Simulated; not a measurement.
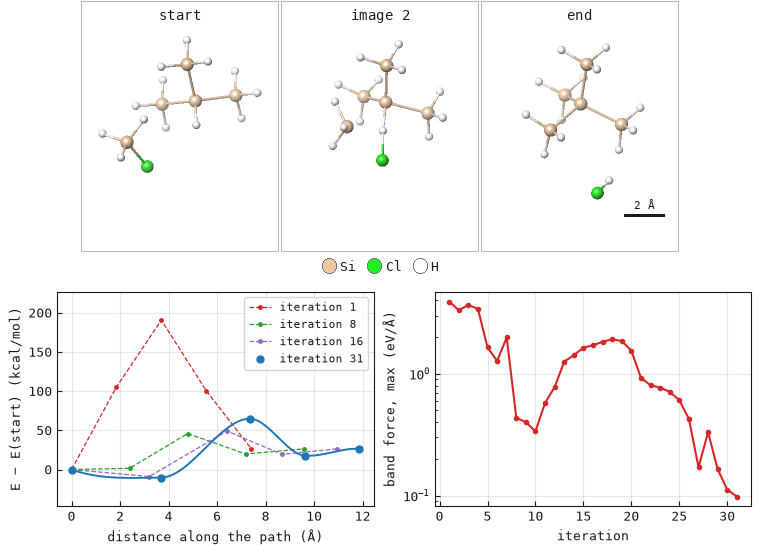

A nudged-elastic-band calculation for Si$_{5}$H$_{13}$Cl, made up at the start of SiH₃Cl and Si$_{4}$H$_{10}$. Images are numbered from 0 (start) to 4 (end). The plot follows the band through its iterations. Style: ball-and-stick. Shown from a free direction.

All numbers below come from RKS r2SCAN-D4/STO-3G. Settings: 3 movable images; climbing image.

Did the band converge, and can the barrier be trusted?

The run is converged, with reservations. The band converged in 31 iterations. The largest component of the band force went from 3.9 to 0.098 eV/Å. The climbing image converged on the top of the path. The largest force component is 1.64 eV/Å at the start and 2.15 eV/Å at the end; unless such forces sit on atoms held in place, that end is no minimum, and the barrier measured from it can be far off. The first iteration put the highest image at 190.6 kcal/mol. Relative to the start the highest point is image 2 at +64.8 kcal/mol and the end lies at +26.4 kcal/mol, but the profile dips to −10.3 kcal/mol at image 1 on the way, so an end point isn't at the bottom of its valley along this path.

Limits of the set-up: the start holds two separate molecules, 2.8 Å apart at their closest, whose relative position is a soft coordinate; STO-3G is a minimal basis, so the numbers are rough.

Cost: the run behind this (19 atoms in its input) needed 4 min of wall time on 4 threads of AMD EPYC 7R13. The command was `dft run in.yaml --threads 4 --pin off --events-out ev --progress --plain --max-ram 66560MiB --backend cpu`. The host was shared, so the time is rough. The program was a development build.
